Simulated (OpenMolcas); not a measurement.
**BH2ClO (SMILES OBCl), step by step**

We compute the energy (HF/ANO-R0), then the energy (CASSCF(2,2)/ANO-R1), then the energy along one coordinate (CASPT2(2,2)/ANO-R1), then the energy along one coordinate (SC-NEVPT2(2,2)/ANO-R1), then an energy scan (MC-PDFT[tPBE](2,2)/ANO-R1) of BH2ClO. 

Program for the calculation: OpenMolcas 26.06.

**1. Starting point**

BH2ClO: 5 atoms, total charge 0, spin state singlet. As SMILES, `OBCl`. The coordinates come from a PBE0-D4/def2-TZVP relaxation. This is one conformer, not always the lowest.

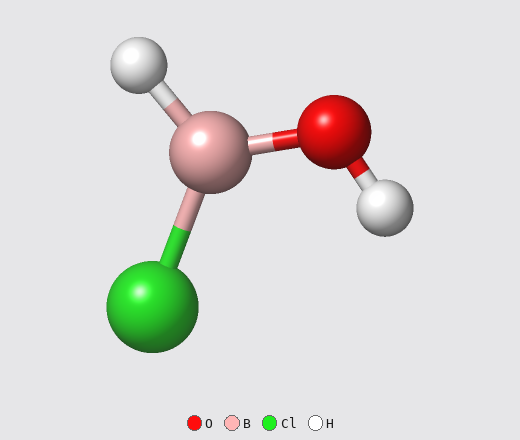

The structure, seen from a chosen angle (oxygen red, boron pink, chlorine green, hydrogen white).

**2. A single-point energy at HF/ANO-R0 (sfX2C) (run 1)**

The input, input.xyz:

```xyz
5

O     -0.863300    -0.618600    -0.002900
B      0.379000    -0.137200     0.137900
Cl     0.788600     1.496000    -0.395300
H     -1.477700     0.001200    -0.409700
H      1.223300    -0.815100     0.628600
```

The input, step1.inp:

```
>>> EXPORT MOLCAS_PRINT=2

&GATEWAY
  Coord = input.xyz
  Basis = ANO-R0
  Group = NoSym

&SEWARD

&SCF
  PrOrbitals = 0

&LOCALISATION
  Occupied
  Freeze
  Pipek-Mezey

&LOCALISATION
  FileOrb = $Project.LocOrb
  Virtual
  Pipek-Mezey
```

Run with:

```
$ export MOLCAS_MEM=1860
$ pymolcas step1.inp > step1.log
```

Output, cut to the lines that bear on the results:

```text
--- Start Module: gateway ---
[...]
--- Stop Module: gateway /rc=_RC_ALL_IS_WELL_ ---
[...]
      Basis functions           21
[...]
       Convergence after  12 Iterations
[...]
::    Total SCF energy                               -561.3861121241
[...]
      Total spin, S                                     0.0000000000
[...]
      Total electronic charge=   32.000000
      Total            charge=   -0.000000
[...]
      Dipole Moment (debye):
      Origin of the operator (angstrom)=    0.2764    0.6265   -0.1896
                   X= -2.0446E+00               Y=  4.3100E-01               Z= -7.1242E-01           Total=  2.2076E+00
      Quadrupole Moment (debye*angstrom):
[...]
--- Start Module: localisation ---
[...]
--- Stop Module: localisation /rc=_RC_ALL_IS_WELL_ ---
--- Start Module: localisation ---
[...]
--- Stop Module: localisation /rc=_RC_ALL_IS_WELL_ ---
[...]
```

It took 3.9 s on 1 thread of Intel Xeon Platinum 8259CL at 2.50GHz (Skylake/Cascade Lake), shared host; peak memory 0.38 GiB.

**3. A single-point energy at CASSCF(2,2)/ANO-R1 (sfX2C) (run 2)**

input.xyz is that of step 2.

The input, step2.input:

```
&GATEWAY
  COORD=input.xyz
  BASIS=ANO-R0
  GROUP=NoSym

&SEWARD

&RASSCF
  FILEORB=$CurrDir/step1.LocOrb
  ALTER=2
  1 14 16
  1 17 20
  SPIN=1
  NACTEL=2 0 0
  INACTIVE=15
  RAS2=2
  ORBLISTING=Nothing
>>> COPY $Project.RunFile RUNFIL1
>>> COPY $Project.RasOrb INPORB

&GATEWAY
  COORD=input.xyz
  BASIS=ANO-R1
  GROUP=NoSym

&SEWARD
>>> COPY $Project.RunFile RUNFIL2

&EXPBAS

&RASSCF
  FILEORB=$Project.ExpOrb
  SPIN=1
  NACTEL=2 0 0
  INACTIVE=15
  RAS2=2
  ORBLISTING=Nothing
  ORBAPPEAR=Compact
```

Run with:

```
$ export MOLCAS_MEM=1860
$ pymolcas step2.input > step2.log
```

Output, cut to the lines that bear on the results:

```text
--- Start Module: gateway ---
[...]
      Basis functions           21
[...]
      Number of active orbitals                  2
[...]
      Spin quantum number                      0.0
[...]
      Active orbitals                            2
[...]
      Number of CSFs                             3
[...]
      Number of root(s) required                 1
[...]
      Convergence after 10 iterations
[...]
      printout of CI-coefficients larger than  0.05 for root  1
      energy=    -561.394725
      conf/sym  11     Coeff  Weight
             1  20   0.99657 0.99315
             3  02  -0.08277 0.00685
      Natural orbitals and occupation numbers for root  1
      sym 1:   1.986297   0.013703
      ************************************************************************************************************************
      *                                                    Final results                                                     *
[...]
::    RASSCF root number  1 Total energy:   -561.39472464
[...]
      Basis functions           56
[...]
      Convergence after 21 iterations
[...]
::    RASSCF root number  1 Total energy:   -561.83831117
[...]
      Total electronic charge=   32.000000
      Total            charge=   -0.000000
[...]
```

It took 14 s on 1 thread of Intel Xeon Platinum 8259CL at 2.50GHz (Skylake/Cascade Lake), shared host; peak memory 0.39 GiB.

**4. The energy along one coordinate at CASPT2(2,2)/ANO-R1 (sfX2C, ipea shift 0.25 Eh, pt2 variant SS) (run 3)**

The input, step3.inp:

```
>>> EXPORT MOLCAS_PRINT=2
>>> COPY $CurrDir/step2.RasOrb $Project.RasOrb
>>> ForEach K in (1, 2, 3, 4, 5, 6, 7, 8, 9)

&GATEWAY
  Coord
  $CurrDir/point$K.xyz
  Basis
  ANO-R1
  Group
  NoSym

&SEWARD

&RASSCF
  FileOrb
  $Project.RasOrb
  Spin
  1
  Nactel
  2 0 0
  Inactive
  15
  Ras2
  2
  OrbListing
  Nothing
  OrbAppear
  Compact

&CASPT2
  Imaginary
  0.2
  Frozen
  7
>>> EndDo
```

Run with:

```
$ export MOLCAS_MEM=1860
$ pymolcas step3.inp > step3.log
```

Output:

```text
--- Start Module: gateway ---

                                              &GATEWAY

                       available to each process: 1.9 GB of memory, 1 thread

++    Symmetry information:
      ---------------------

                    Character Table for C1

                             E
                    a        1  x, y, xy, Rz, z, xz, Ry, yz, Rx, I
--

++    Basis set information:
      ----------------------

      Basis set label: O.ANO-R...3S2P1D.

      Electronic valence basis set:
      ------------------
      Associated Effective Charge   8.000000 au
      Associated Actual Charge      8.000000 au
      Nuclear Model: Finite nucleus - Gaussian distribution
        Gaussian exponent, Xi/bohr**(-2):  5.86314E+08

      Shell  nPrim  nBasis  Cartesian Spherical Contaminant
         s      13       3        X
         p       8       2        X
         d       4       1                 X

      Basis set label: B.ANO-R...3S2P1D.

      Electronic valence basis set:
      ------------------
      Associated Effective Charge   5.000000 au
      Associated Actual Charge      5.000000 au
      Nuclear Model: Finite nucleus - Gaussian distribution
        Gaussian exponent, Xi/bohr**(-2):  7.11787E+08

      Shell  nPrim  nBasis  Cartesian Spherical Contaminant
         s      12       3        X
         p       7       2        X
         d       3       1                 X

      Basis set label: CL.ANO-R...4S3P1D.

      Electronic valence basis set:
      ------------------
      Associated Effective Charge  17.000000 au
      Associated Actual Charge     17.000000 au
      Nuclear Model: Finite nucleus - Gaussian distribution
        Gaussian exponent, Xi/bohr**(-2):  3.84638E+08

      Shell  nPrim  nBasis  Cartesian Spherical Contaminant
         s      17       4        X
         p      11       3        X
         d       7       1                 X

      Basis set label: H.ANO-R...2S1P.

      Electronic valence basis set:
      ------------------
      Associated Effective Charge   1.000000 au
      Associated Actual Charge      1.000000 au
      Nuclear Model: Finite nucleus - Gaussian distribution
        Gaussian exponent, Xi/bohr**(-2):  2.12482E+09

      Shell  nPrim  nBasis  Cartesian Spherical Contaminant
         s       7       2        X
         p       4       1        X
--

++    Molecular structure info:
      -------------------------

                    ************************************************
                    **** Cartesian Coordinates / bohr, angstrom ****
                    ************************************************

     Center  Label                x              y              z                     x              y              z
        1      O1              -1.554186      -0.861109      -0.105995             -0.822440      -0.455679      -0.056090
        2      B2               0.793420       0.048606       0.160079              0.419860       0.025721       0.084710
        3      CL3              1.490238       2.827030      -0.747009              0.788600       1.496000      -0.395300
        4      H4              -2.715234       0.310144      -0.874735             -1.436840       0.164121      -0.462890
        5      H5               2.388916      -1.232440       1.087367              1.264160      -0.652179       0.575410

                    ***************************************
                    *    InterNuclear Distances / bohr    *
                    ***************************************

               1 O1            2 B2            3 CL3           4 H4            5 H5
    1 O1       0.000000
    2 B2       2.531725        0.000000
    3 CL3      4.825120        3.004664        0.000000
    4 H4       1.819567        3.667410        4.902757        0.000000
    5 H5       4.136431        2.246452        4.544431        5.681704        0.000000

                    *******************************************
                    *    InterNuclear Distances / angstrom    *
                    *******************************************

               1 O1            2 B2            3 CL3           4 H4            5 H5
    1 O1       0.000000
    2 B2       1.339731        0.000000
    3 CL3      2.553344        1.590000        0.000000
    4 H4       0.962874        1.940710        2.594427        0.000000
    5 H5       2.188905        1.188771        2.404809        3.006628        0.000000

                    **************************************
                    *    Valence Bond Angles / degree    *
                    **************************************
                          Atom centers                 Phi
                      2 B2       1 O1       4 H4       113.88
                      1 O1       2 B2       5 H5       119.81

           ***************************************************************
           *              Valence Dihedral Angles / degree               *
           ***************************************************************
                    Atom centers                       Phi1     Phi2     Theta
           4 H4       1 O1       2 B2       5 H5        113.88   119.81  -180.00
--

            Nuclear Potential Energy             89.57873899 au

--- Stop Module: gateway /rc=_RC_ALL_IS_WELL_ ---

--- Start Module: seward ---

                                              &SEWARD

                       available to each process: 1.9 GB of memory, 1 thread

[... 124 lines left out ...]
      Convergence after 18 iterations
[... 12 lines left out ...]
      conf/sym  11     Coeff  Weight
[... 14 lines left out ...]
      RASSCF energy for state  1                   -561.81459064
[... 42 lines left out ...]
      Dipole Moment (debye):
[... 108 lines left out ...]
      Imaginary shift                            0.20
[... 49 lines left out ...]
      Total energy:            -562.2242735660
[... 283 lines left out ...]
                                         RASSCF iterations: Energy and convergence statistics
[... 21 lines left out ...]
      energy=    -561.838306
[... 11 lines left out ...]
++    Final optimization conditions:
[... 17 lines left out ...]
      Von Neumann Entropy (Root   1) =  0.06829
[... 94 lines left out ...]
 ###    WARNING: User changed nr of frozen orbitals.                         ###
[... 87 lines left out ...]
      Reference energy:        -561.8383059869
[... 217 lines left out ...]
      Nuclear repulsion energy =   80.55851814
[... 89 lines left out ...]
      printout of CI-coefficients larger than  0.05 for root  1
[... 9 lines left out ...]
      *                                                    Final results                                                     *
[... 19 lines left out ...]
::    RASSCF root number  1 Total energy:   -561.83232934
[... 83 lines left out ...]
      Spin density orbitals for root   1 are written to the SPDORB.1 file
[... 97 lines left out ...]
  FINAL CASPT2 RESULT:
[... 30 lines left out ...]
::    CASPT2 Root  1     Total energy:   -562.23594111
[... 275 lines left out ...]
      Note: transformation to natural orbitals
[... 8 lines left out ...]
      Natural orbitals and occupation numbers for root  1
[... 20 lines left out ...]
      Final state energy(ies):
[... 85 lines left out ...]
      Natural orbitals for root   1 are written to the RASORB.1 file
[... 72 lines left out ...]
 Compute H0 matrices for state    1
[... 33 lines left out ...]
      Reference weight:           0.88235
[... 290 lines left out ...]
      Convergence after 12 iterations
[... 12 lines left out ...]
      conf/sym  11     Coeff  Weight
[... 14 lines left out ...]
      RASSCF energy for state  1                   -561.75789980
[... 42 lines left out ...]
      Dipole Moment (debye):
[... 108 lines left out ...]
      Imaginary shift                            0.20
[... 49 lines left out ...]
      Total energy:            -562.1540943492
[... 282 lines left out ...]
                                         RASSCF iterations: Energy and convergence statistics
[... 21 lines left out ...]
      energy=    -561.713065
[... 11 lines left out ...]
++    Final optimization conditions:
[... 17 lines left out ...]
      Von Neumann Entropy (Root   1) =  0.45221
[... 95 lines left out ...]
 ###    WARNING: User changed nr of frozen orbitals.                         ###
[... 86 lines left out ...]
      Reference energy:        -561.7130653363
[... 217 lines left out ...]
      Nuclear repulsion energy =   59.36639915
[... 89 lines left out ...]
      printout of CI-coefficients larger than  0.05 for root  1
[... 9 lines left out ...]
      *                                                    Final results                                                     *
[... 19 lines left out ...]
::    RASSCF root number  1 Total energy:   -561.68340105
[... 84 lines left out ...]
      Spin density orbitals for root   1 are written to the SPDORB.1 file
[... 95 lines left out ...]
  FINAL CASPT2 RESULT:
[... 30 lines left out ...]
::    CASPT2 Root  1     Total energy:   -562.07117263
[... 275 lines left out ...]
      Note: transformation to natural orbitals
[... 8 lines left out ...]
      Natural orbitals and occupation numbers for root  1
[... 20 lines left out ...]
      Final state energy(ies):
[... 86 lines left out ...]
      Natural orbitals for root   1 are written to the RASORB.1 file
[... 72 lines left out ...]
 Compute H0 matrices for state    1
[... 31 lines left out ...]
      Reference weight:           0.88630
[... 290 lines left out ...]
      Convergence after 19 iterations
[... 12 lines left out ...]
      conf/sym  11     Coeff  Weight
[... 14 lines left out ...]
      RASSCF energy for state  1                   -561.66986797
[... 42 lines left out ...]
      Dipole Moment (debye):
[... 26 lines left out ...]
      Total       -0.5295  -0.0321  -0.0007   0.4453   0.1170
--

      Natural Bond Order analysis for root number:  1

++    Natural Bond Order analysis
      ---------------------------
      Based on LoProp computed density
      -------------------------------------------------------------------------------------
      Atom A       Atom B       Bond Order
        B2           H5             0.799
      -------------------------------------------------------------------------------------
      NBO located      1.599 electrons involved in    1 bonds.
      NBO located      0.999 non-bonded electrons on atom O1
      NBO located      0.988 non-bonded electrons on atom B2
      NBO located      1.008 non-bonded electrons on atom CL3
      NBO located      1.001 non-bonded electrons on atom CL3
      NBO located      1.000 non-bonded electrons on atom CL3
      NBO located      1.000 non-bonded electrons on atom CL3
      NBO located      1.000 non-bonded electrons on atom CL3
      NBO located      1.000 non-bonded electrons on atom CL3
      NBO located      1.000 non-bonded electrons on atom CL3
      The remaining    6.592 electrons are to be considered as diffuse
--

--

      Average orbitals are written to the RASORB file
      Natural orbitals for root   1 are written to the RASORB.1 file
      Spin density orbitals for root   1 are written to the SPDORB.1 file

--- Stop Module: rasscf /rc=_RC_ALL_IS_WELL_ ---
--- Module rasscf spent 2 seconds ---

--- Start Module: caspt2 ---

                                              &CASPT2

                       available to each process: 1.9 GB of memory, 1 thread

 ###############################################################################
 ###    WARNING: User changed nr of frozen orbitals.                         ###
 ###############################################################################

++    Wave function specifications:
      -----------------------------

      Number of closed shell electrons          16
      Number of electrons in active shells       2
      Max number of holes in RAS1 space          0
      Max number of electrons in RAS3 space      0
      Number of inactive orbitals                8
      Number of active orbitals                  2
      Number of secondary orbitals              39
      Spin quantum number                      0.0
      State symmetry                             1
      Number of CSFs                             3
      Number of CASSCF root(s) available         1
      CASPT2 state passed to geometry opt.       1
      A file JOBMIX will be created
      This is a CASSCF or RASSCF reference function
--

++    Orbital specifications:
      -----------------------

      Symmetry species                           1
                                                 a
      Frozen orbitals                            7
      Inactive orbitals                          8
      Active orbitals                            2
      Secondary orbitals                        39
      Deleted orbitals                           0
      Number of basis functions                 56
--

++    CASPT2 specifications:
      ----------------------

      Type of calculation                        SS-CASPT2
      Fock operator                              state-specific
      IPEA shift                                 0.25
      Real shift                                 0.00
      Imaginary shift                            0.20
      The input orbitals will be transformed to quasi-canonical
--

--------------------------------------------------------------------------------
 Estimated memory requirements:
  POLY3 :                   250070
  RHS:                      282882
  SIGMA :                   306160
  PRPCTL:                        0
 Available workspace:    232489168

++ CASPT2 computation for group   1

********************************************************************************
 Multi-State initialization phase begins for group   1
--------------------------------------------------------------------------------
********************************************************************************
 Compute H0 matrices for state    1
--------------------------------------------------------------------------------
--------------------------------------------------------------------------------
 H0 matrices have been computed.

********************************************************************************
  CASPT2 EQUATION SOLUTION
--------------------------------------------------------------------------------

  Total nr of CASPT2 parameters:
   Before reduction:       84245
   After  reduction:       80314

 Variance of |WF0>:       1.3493728891

 The contributions to the second order correlation energy in atomic units.
-----------------------------------------------------------------------------------------------------------------------------
  IT.      VJTU        VJTI        ATVX        AIVX        VJAI        BVAT        BJAT        BJAI        TOTAL       RNORM
-----------------------------------------------------------------------------------------------------------------------------
   1     0.000000   -0.000006    0.000000   -0.010388   -0.020302   -0.000016   -0.047622   -0.301340   -0.379674    0.000732
   2     0.000000   -0.000006    0.000000   -0.010417   -0.020308   -0.000016   -0.047636   -0.301346   -0.379729    0.000068
   3     0.000000   -0.000006    0.000000   -0.010418   -0.020309   -0.000016   -0.047636   -0.301346   -0.379731    0.000006
-----------------------------------------------------------------------------------------------------------------------------

  FINAL CASPT2 RESULT:

      Reference energy:        -561.6698679656
      E2 (Non-variational):      -0.3797303381
      Shift correction:          -0.0019776198
      E2 (Variational):          -0.3817079578
      Total energy:            -562.0515759234
      Residual norm:              0.0000002612
      Reference weight:           0.88707

      Contributions to the CASPT2 correlation energy
      Active & Virtual Only:         -0.0000160461
      One Inactive Excited:          -0.0580540609
      Two Inactive Excited:          -0.3216602310

++ Denominators, etc.
--------------------------------------------------------------------------------------------------------------
 Report on small energy denominators, large coefficients, and large energy contributions.
CASE  SYMM ACTIVE-MIX  NON-ACTIVE INDICES          DENOMINATOR     RHS VALUE       COEFFICIENT     CONTRIBUTION
VJTU     1  Mu1.0001  In1.014                       0.28701179     -0.00000008     -0.00002526      0.00000000
VJTU     1  Mu1.0001  In1.015                       0.28695066     -0.00000000      0.00000000     -0.00000000
AIVX     1  Mu1.0003  In1.009 Se1.028               1.94930561     -0.12493488      0.06311579     -0.00788536
[... 25 lines of this table left out ...]
BJAIM    1  Se1.035 In1.014 Se1.035 In1.015         2.47440073     -0.07019215      0.02818226     -0.00197817
--

   (Skipping property calculation,
    use PROP keyword to activate)
--

  Total CASPT2 energies:
::    CASPT2 Root  1     Total energy:   -562.05157592

  A NEW JOBIPH FILE NAMED 'JOBMIX' IS PREPARED.
********************************************************************************
--- Stop Module: caspt2 /rc=_RC_ALL_IS_WELL_ ---

>>> END FOREACH

.##################.
.# Happy landing! #.
.##################.

    Timing: Wall=75.29 User=64.73 System=8.95
```

It took 76 s on 1 thread of Intel Xeon Platinum 8259CL at 2.50GHz (Skylake/Cascade Lake), shared host; peak memory 0.4 GiB.

The scan, from its lowest point:

| Cl3–B2 (Å) | energy (kJ/mol) |
| --- | --- |
| 1.590 | 53.9 |
| 1.766 | 0.0 |
| 1.943 | 23.3 |
| 2.208 | 110.6 |
| 2.561 | 238.2 |
| 3.003 | 364.3 |
| 3.532 | 455.9 |
| 4.239 | 498.0 |
| 5.299 | 507.3 |

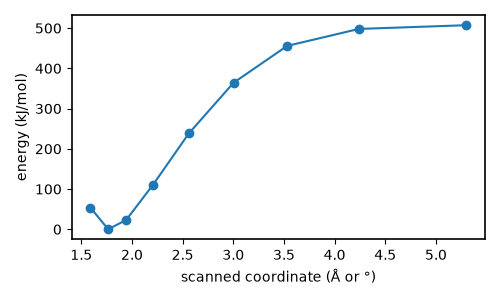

Energy along the scan.

(Part 1 of 3 ends here.)
